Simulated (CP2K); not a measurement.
# Inner-shell spectrum of 2-chloropyrimidine

Aim: the absorption lines of gas-phase 2-chloropyrimidine (Cl L₂,₃ edge), atom by atom, and how they depend on functional, basis and the core-level correction.

Calculated with CP2K 2026.2; linear-response TDDFT with core-valence separation, all-electron GAPW.

## 1. Set-up

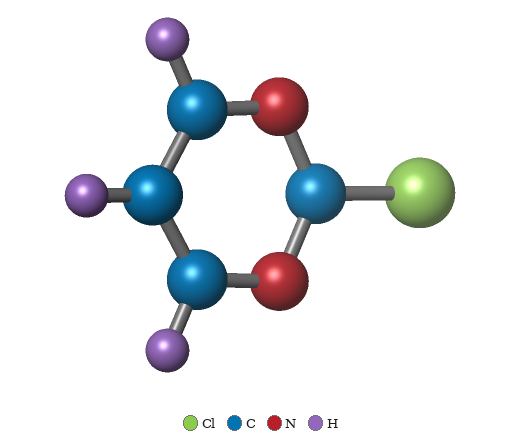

The cell as given, tilted (chlorine green, carbon blue, nitrogen red, hydrogen purple).

Bond lengths: Cl1–C2 1.706 Å, C2–N3 1.341 Å, N3–C4 1.345 Å, C4–C5 1.377 Å, C5–C6 1.377 Å, C2–N7 1.341 Å, C6–N7 1.345 Å, C4–H8 1.087 Å, C5–H9 1.081 Å, C6–H10 1.087 Å. Angles: Cl1–C2–N3 116.5°, Cl1–C2–N7 116.5°, N3–C2–N7 127.0°, C2–N3–C4 115.1°, N3–C4–C5 123.5°, N3–C4–H8 115.3°, C5–C4–H8 121.2°, C4–C5–C6 115.8°, C4–C5–H9 122.1°, C6–C5–H9 122.1°, C5–C6–N7 123.5°, C5–C6–H10 121.1°, N7–C6–H10 115.3°, C2–N7–C6 115.1°.

## 2. Relaxing the start structure

The start structure is a rough guess, built from the bonding pattern.

File run.inp:

```
&GLOBAL
  PROJECT mol
  RUN_TYPE GEO_OPT
  PRINT_LEVEL LOW
  PREFERRED_DIAG_LIBRARY SCALAPACK
&END GLOBAL
&MOTION
  &GEO_OPT
    OPTIMIZER BFGS
    MAX_ITER 60
    MAX_FORCE 6.0E-4
    MAX_DR 6.0E-3
    RMS_DR 3.0E-3
  &END GEO_OPT
&END MOTION
&FORCE_EVAL
  &DFT
    BASIS_SET_FILE_NAME BASIS_MOLOPT_UZH
    POTENTIAL_FILE_NAME POTENTIAL_UZH
    CHARGE 0
    &MGRID
      CUTOFF 320
      REL_CUTOFF 40
    &END MGRID
    &SCF
      EPS_SCF 1.0E-6
      MAX_SCF 60
    &END SCF
    &XC
      &XC_FUNCTIONAL PBE
      &END XC_FUNCTIONAL
    &END XC
  &END DFT
  &SUBSYS
    &CELL
      ABC 13 13 13
      PERIODIC XYZ
    &END CELL
    &TOPOLOGY
      &CENTER_COORDINATES
      &END CENTER_COORDINATES
    &END TOPOLOGY
    &COORD
      Cl    3.158600   -0.302800   -0.005900
      C     1.460000   -0.140000   -0.002700
      N     0.976900    1.083200    0.259100
      C    -0.364300    1.179000    0.254400
      C    -1.201900    0.115200    0.002300
      C    -0.582600   -1.088200   -0.252600
      N     0.752400   -1.249000   -0.262400
      H    -0.760400    2.168400    0.466100
      H    -2.278400    0.218400    0.004300
      H    -1.160300   -1.984200   -0.462500
    &END COORD
    &KIND Cl
      BASIS_SET TZV2P-MOLOPT-PBE-GTH-q7
      POTENTIAL GTH-PBE-q7
    &END KIND
    &KIND C
      BASIS_SET TZV2P-MOLOPT-PBE-GTH-q4
      POTENTIAL GTH-PBE-q4
    &END KIND
    &KIND N
      BASIS_SET TZV2P-MOLOPT-PBE-GTH-q5
      POTENTIAL GTH-PBE-q5
    &END KIND
    &KIND H
      BASIS_SET TZV2P-MOLOPT-PBE-GTH-q1
      POTENTIAL GTH-PBE-q1
    &END KIND
  &END SUBSYS
&END FORCE_EVAL
```

Command:

```
> OMP_NUM_THREADS=2 cp2k.psmp -i run.inp -o run.out
```

Numbers of over 12 decimals in the logs are rounded to 6 here.

Output:

```text
 [... set-up and first SCF ...]
    16 DIIS/Diag.  0.85E-06    2.1     0.00000093       -59.3841707472 -8.04E-12
  *** SCF run converged in    16 steps ***
  Electronic density on regular grids:        -35.9999999999        0.0000000001
  Core density on regular grids:               35.9999999974       -0.0000000026
  Total charge density on r-space grids:       -0.0000000025
  Total charge density g-space grids:          -0.0000000025
  Overlap energy of the core charge distribution:               2.08489e-06
[...]
Total charge density on r-space grids:       -0.0000000023
  Total charge density g-space grids:          -0.0000000023
  Overlap energy of the core charge distribution:               1.70322e-06
  Self energy of the core charge distribution:               -140.942476
  Core Hamiltonian energy:                                     40.335121
  Hartree energy:                                              57.152554
  Exchange-correlation energy:                                -15.930713
  Total energy:                                               -59.385512
 ENERGY| Total FORCE_EVAL ( QS ) energy [hartree]            -59.385512
```

Wall time 3.3 min (2 threads of Arm Neoverse N1, shared host); peak memory 1.2 GiB.

The optimisation converged. Bond lengths (Å): Cl1–C2 1.743, C2–N3 1.336, C2–N7 1.336, N3–C4 1.345, C4–C5 1.395, C5–C6 1.395, C6–N7 1.344, C–H 1.088 to 1.093.

## 3. Cl L₂,₃ edge, PBEh(45%), aug-pc-1

One atom of each bonding pattern is excited: Cl1 (bonded to C).

File run.inp:

```
&GLOBAL
  PROJECT mol
  RUN_TYPE ENERGY
  PRINT_LEVEL LOW
  PREFERRED_DIAG_LIBRARY SCALAPACK
&END GLOBAL
&FORCE_EVAL
  &DFT
    BASIS_SET_FILE_NAME EMSL_BASIS_SETS
    POTENTIAL_FILE_NAME POTENTIAL
    AUTO_BASIS RI_XAS MEDIUM
    CHARGE 0
    &MGRID
      CUTOFF 300
      REL_CUTOFF 50
      NGRIDS 5
    &END MGRID
    &QS
      METHOD GAPW
    &END QS
    &POISSON
      PERIODIC NONE
      PSOLVER WAVELET
    &END POISSON
    &SCF
      SCF_GUESS ATOMIC
      EPS_SCF 1.0E-07
      MAX_SCF 60
    &END SCF
    &RELATIVISTIC
      METHOD ZORA
      ZORA_TYPE MP
      TRANSFORMATION ATOM
    &END RELATIVISTIC
    &XC
      &XC_FUNCTIONAL
        &HYB_GGA_XC_PBEH
          _BETA 0.45
        &END HYB_GGA_XC_PBEH
      &END XC_FUNCTIONAL
      &HF
        FRACTION 0.45
        &MEMORY
          MAX_MEMORY 4800
        &END MEMORY
      &END HF
    &END XC
    &XAS_TDP
      &DONOR_STATES
        DEFINE_EXCITED BY_INDEX
        ATOM_LIST 1
        STATE_TYPES 2p
        N_SEARCH 11
        LOCALIZE
      &END DONOR_STATES
      TAMM_DANCOFF T
      N_EXCITED 16
      EXCITATIONS RCS_SINGLET
      EXCITATIONS RCS_TRIPLET
      SOC
      GRID Cl 150 200
      &KERNEL
        RI_REGION 3
        &XC_FUNCTIONAL
          &HYB_GGA_XC_PBEH
            _BETA 0.45
          &END HYB_GGA_XC_PBEH
        &END XC_FUNCTIONAL
        &EXACT_EXCHANGE
          FRACTION 0.45
        &END EXACT_EXCHANGE
      &END KERNEL
    &END XAS_TDP
    &LOCALIZE
    &END LOCALIZE
  &END DFT
  &SUBSYS
    &CELL
      ABC 14 14 14
      PERIODIC NONE
    &END CELL
    &TOPOLOGY
      &CENTER_COORDINATES
      &END CENTER_COORDINATES
    &END TOPOLOGY
    &COORD
      Cl    3.177180   -0.305062   -0.006850
      C     1.442186   -0.139438   -0.000620
      N     0.979435    1.085110    0.267022
      C    -0.360727    1.196982    0.262265
      C    -1.202594    0.115665    0.001528
      C    -0.583280   -1.106512   -0.259881
      N     0.753194   -1.252868   -0.266972
      H    -0.756555    2.193007    0.474225
      H    -2.285706    0.220764    0.001546
      H    -1.163132   -2.007648   -0.472264
    &END COORD
    &KIND Cl
      BASIS_SET aug-pc-1
      POTENTIAL ALL
    &END KIND
    &KIND C
      BASIS_SET aug-pc-1
      POTENTIAL ALL
    &END KIND
    &KIND N
      BASIS_SET aug-pc-1
      POTENTIAL ALL
    &END KIND
    &KIND H
      BASIS_SET aug-pc-1
      POTENTIAL ALL
    &END KIND
  &END SUBSYS
&END FORCE_EVAL
```

Output:

```text
[banner, memory and clock lines left out]
 [... set-up lines ...]
 [... banner ...]
 TOTAL NUMBERS AND MAXIMUM NUMBERS
  Total number of            - Atomic kinds:                                   4
                             - Atoms:                                         10
                             - Shell sets:                                    71
                             - Shells:                                        80
                             - Primitive Cartesian functions:                134
                             - Cartesian basis functions:                    206
                             - Spherical basis functions:                    192
  Maximum angular momentum of the orbital basis functions:                     2
 SCF PARAMETERS         Density guess:                                    ATOMIC
                        max_scf:                                              60
                        max_scf_history:                                       0
                        max_diis:                                              4
                        eps_scf:                                        1.00E-07
                        eps_scf_history:                                0.00E+00
                        eps_diis:                                       1.00E-01
                        eps_eigval:                                     1.00E-05
                        level_shift [a.u.]:                             0.000000
                        Mixing method:                           DIRECT_P_MIXING
                        No outer SCF
 Extrapolation method: initial_guess
 Number of electrons:                                                         58
 Number of occupied orbitals:                                                 29
 Number of molecular orbitals:                                                29
 Number of orbital functions:                                                192
 Number of independent orbital functions:                                    192
 SCF WAVEFUNCTION OPTIMIZATION
  Step     Update method      Time    Convergence         Total energy    Change
     1 P_Mix/Diag. 0.40E+00   25.7     0.89924880      -727.7507224013 -7.28E+02
     2 P_Mix/Diag. 0.40E+00    5.8     0.56542138      -726.6819850274  1.07E+00
     3 P_Mix/Diag. 0.40E+00    6.0     0.38883391      -726.1853124458  4.97E-01
     4 P_Mix/Diag. 0.40E+00    5.9     0.26926584      -725.9416907038  2.44E-01
     5 P_Mix/Diag. 0.40E+00    6.0     0.18542887      -725.8156933588  1.26E-01
     6 P_Mix/Diag. 0.40E+00    5.9     0.12674680      -725.7475908720  6.81E-02
     7 P_Mix/Diag. 0.40E+00    5.8     0.08606640      -725.7095258808  3.81E-02
     8 DIIS/Diag.  0.20E-02    6.0     0.07042214      -725.6877362253  2.18E-02
     9 DIIS/Diag.  0.20E-03    5.9     0.00031771      -725.6566621797  3.11E-02
    10 DIIS/Diag.  0.12E-03    5.8     0.00058622      -725.6566622870 -1.07E-07
    11 DIIS/Diag.  0.95E-04    5.8     0.00039895      -725.6566623477 -6.07E-08
    12 DIIS/Diag.  0.11E-04    5.9     0.00002828      -725.6566623801 -3.23E-08
    13 DIIS/Diag.  0.47E-05    5.8     0.00000392      -725.6566623804 -3.29E-10
    14 DIIS/Diag.  0.27E-05    5.8     0.00000260      -725.6566623805 -5.23E-11
    15 DIIS/Diag.  0.14E-05    5.7     0.00000096      -725.6566623805 -6.03E-12
    16 DIIS/Diag.  0.30E-06    5.8     0.00000021      -725.6566623805 -2.84E-12
    17 DIIS/Diag.  0.24E-06    5.7     0.00000013      -725.6566623805  1.14E-13
    18 DIIS/Diag.  0.36E-07    5.8     0.00000002      -725.6566623805  3.41E-13
  *** SCF run converged in    18 steps ***
  Electronic density on regular grids:        -40.2810400089       17.7189599911
  Core density on regular grids:               58.0000000000       -0.0000000000
  Hard and soft densities (Lebedev):         -331.9263677741     -314.2074072936
  Total Rho_soft + Rho1_hard - Rho1_soft      -58.0000004894
  Total charge density (r-space):              -0.0000004894
  Total Rho_soft + Rho0_soft (g-space):        -0.0000010646
  Overlap energy of the core charge distribution:               6.59788e-06
  Self energy of the core charge distribution:               -415.123988
  Core Hamiltonian energy:                                   -310.563335
  Hartree energy:                                             135.581873
  Exchange-correlation energy:                                -11.591653
  Hartree-Fock Exchange energy:                               -28.116466
  GAPW| Exc from hard and soft atomic rho1:                   -24.717003
  GAPW| local Eh = 1 center integrals:                        -71.126095
  Total energy:                                              -725.656662
  !===========================================================================!
  !                              XAS TDP                                      !
  !    Starting TDDFPT driven X-rays absorption spectroscopy calculations     !
  !===========================================================================!
  # Create and initialize the XAS_TDP environment
 LOCALIZE| The spread relative to a set of orbitals is computed
 LOCALIZE| Orbitals to be localized: Those with index between          1 and       11
 LOCALIZE| Spread defined by the Berry phase operator
 LOCALIZE| Optimal unitary transformation generated by Jacobi algorithm
  XAS_TDP| Reference calculation: Restricted Closed-Shell Kohn-Sham
  XAS_TDP| Tamm-Dancoff Approximation (TDA): On
  XAS_TDP| Transition Dipole Representation: VELOCITY
  XAS_TDP| EPS_PGF_XAS: 1.0E-05 (= EPS_PGF_ORB)
  XAS_TDP| EPS_FILTER: 1.0E-10
  XAS_TDP| Radial Grid(s) Info: Kind,  na,  nr
                                  Cl, 150, 200
  XAS_TDP| RI Region's Radius:  3.00 Ang
  XAS_TDP| XC Kernel Functional(s) used for the kernel:
 [... set-up lines ...]
  XAS_TDP| Exact Exchange Kernel: Yes
  EXACT_EXCHANGE| Scale: 0.450
  EXACT_EXCHANGE| Potential : Coulomb
  EXACT_EXCHANGE| EPS_SCREENING: 1.0E-08
  XAS_TDP| Overlap matrix occupation:  1.00
  # Localizing core orbitals for better identification
    Spread Functional     sum_in -w_i ln(|z_in|^2)    sum_in w_i(1-|z_in|^2)
                          sum_in w_i(1-|z_in|^2)/n
    Initial Spread (Berry) :                11.8124172841       10.5504507052
                                             0.9591318823
    Localization by iterative Jacobi rotation
    Localization  for spin   1 converged in   3444 iterations
    Spread Functional     sum_in -w_i ln(|z_in|^2)    sum_in w_i(1-|z_in|^2)
                          sum_in w_i(1-|z_in|^2)/n
    Total Spread (Berry) :                   1.2214514324        1.2199199479
                                             0.1109018134
  # Diagonalize localized MOs wrt the KS matrix in the subspace of each excited
    atom for better donor state identification.
  # Assign the relevant subset of the   11  lowest energy MOs to excited atoms
                    Associated    Associated        Distance to   MO spread (Ang^2)
  Spin  MO index    atom index     atom kind    MO center (Ang)   -w_i ln(|z_ij|^2)
     1         1             1            Cl          1.942E-06           3.131E-03
     1         8             1            Cl          1.505E-03           6.536E-02
     1         9             1            Cl          1.409E-03           5.756E-02
     1        10             1            Cl          1.822E-05           5.747E-02
     1        11             1            Cl          1.716E-05           5.744E-02
  # Integrating the xc kernel on the atomic grids ...
      Excited atom, natoms in RI_REGION:
                 1                    4
  # Computing the RI 3-center Coulomb integrals ...
  # Computing the RI 3-center Exchange integrals for batch    1(/   1) of 1 atoms of kind: Cl
  # Start of calculations for donor state of type 2p for atom   1 of kind Cl
    The following localized MO(s) have been associated with the donor state(s)
    based on the overlap with the components of a minimal STO basis:
                                             Spin   MO index     overlap(sum)
                                                1          9          1.28229
                                                1         10          1.21058
                                                1         11          1.08994
    The next best overlap for spin 1 is 0.00641 for MO with index    8
    Mulliken population analysis retricted to the associated MO(s) yields:
                                                  Spin  MO index     charge
                                                     1         9      1.000
                                                     1        10      1.000
                                                     1        11      1.001
    Calculations done:
    First singlet XAS excitation energy (eV):                199.970539
    First triplet XAS excitation energy (eV):                199.728240
    First SOC XAS excitation energy (eV):                    199.211915
  !===========================================================================!
  !     End of TDDFPT driven X-rays absorption spectroscopy calculations      !
  !===========================================================================!
 ENERGY| Total FORCE_EVAL ( QS ) energy [hartree]           -725.656662
```

Run time: 2.3 min. Hardware: 2 threads; peak memory 2.2 GiB.

192 basis functions. The leading line of an atom is its first one with 35 % of the strongest within 2.5 eV of its lowest line over the strength cut. The first lines with a strength over 0.0003, states within 0.01 eV together:

```csv
atom,energy (eV),states,"strength, one atom"
Cl1 (bonded to C),199.37,2,0.0074
,200.07,1,0.0003
,200.89,2,0.0050
,201.90,2,0.0007
,202.02,3,0.0004
,202.06,1,0.0014
,202.67,1,0.0005
```

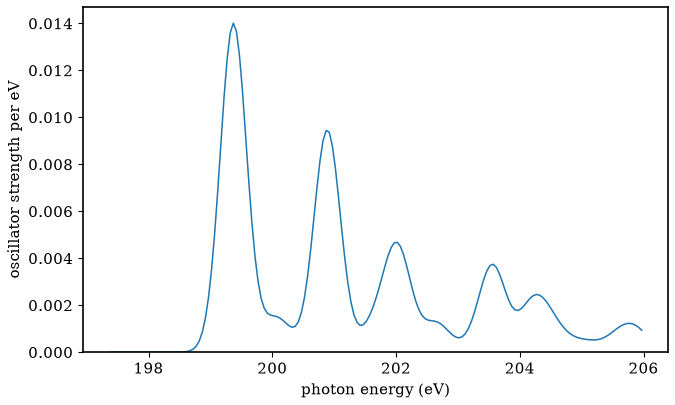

The Cl L₂,₃ spectrum of all atoms, Gaussian full width 0.5 eV.

## 4. GW2X correction, Cl L₂,₃ edge

Changed: GW2X switched on. The orbitals of the earlier run with this functional and basis are copied in, so most of the SCF is skipped.

run.inp, as its differences from that of step 3:

```diff
@@ -25,3 +25,3 @@
     &SCF
-      SCF_GUESS ATOMIC
+      SCF_GUESS RESTART
       EPS_SCF 1.0E-07
@@ -72,2 +72,4 @@
       &END KERNEL
+      &GW2X
+      &END GW2X
     &END XAS_TDP
```

Output:

```text
 [... SCF ...]
 Total energy:                                              -725.656662
 [...]
  # Start of calculations for donor state of type 2p for atom   1 of kind Cl
    The following localized MO(s) have been associated with the donor state(s)
    based on the overlap with the components of a minimal STO basis:
                                             Spin   MO index     overlap(sum)
                                                1          9          1.28229
                                                1         10          1.21058
                                                1         11          1.08994
    The next best overlap for spin 1 is 0.00641 for MO with index    8
    Mulliken population analysis retricted to the associated MO(s) yields:
                                                  Spin  MO index     charge
                                                     1         9      1.000
                                                     1        10      1.000
                                                     1        11      1.001
    - GW2X correction for donor MO with spin  1 and MO index    9:
                             iteration                convergence (eV)
                                     1                        9.913793
                                     2                        1.080637
                                     3                        0.005964
      Final GW2X shift for this donor MO (eV):   3.580292
    - GW2X correction for donor MO with spin  1 and MO index   10:
                             iteration                convergence (eV)
                                     1                        9.966194
[...]
Final GW2X shift for this donor MO (eV):   3.651635
    - GW2X correction for donor MO with spin  1 and MO index   11:
                             iteration                convergence (eV)
[...]
2                        1.097934
                                     3                        0.006171
      Final GW2X shift for this donor MO (eV):   3.673071
    Calculations done:
    First singlet XAS excitation energy (eV):                203.643609
    First triplet XAS excitation energy (eV):                203.337528
    First SOC XAS excitation energy (eV):                    202.834967
    Ionization potentials for XPS (GW2X + SOC):              208.605785
                                                             207.160482
                                                             207.033202
  !===========================================================================!
  !     End of TDDFPT driven X-rays absorption spectroscopy calculations      !
  !===========================================================================!
 ENERGY| Total FORCE_EVAL ( QS ) energy [hartree]           -723.712576
```

Run time: 46 s. Hardware: 2 threads; peak memory 2.4 GiB.

The closing ENERGY line (-723.713 Ha) differs from the SCF total energy (-725.657 Ha); it is printed after the GW2X step and isn't used here.

The lowest line over the strength cut lies at 203.02 eV, against 199.37 eV (PBEh(45%), aug-pc-1).

Core ionisation energies at this level: Cl1 207.03/207.16/208.61 eV; the 2p½ level lies 1.51 eV above the 2p3/2 pair.

[end of part 1 of 2]

[Banner, clock and machine lines of the logs are left out without a mark of their own.]

[Logs are printed without paths, hosts, clocks, repeated set-up lines and the standing remarks that a program may print on its own settings, such as how far it seeks lower states.]

[Hosts, paths, dates, database ids (printed as entryN), source tags and the programs' standing remarks are cut or masked in the printed files.]
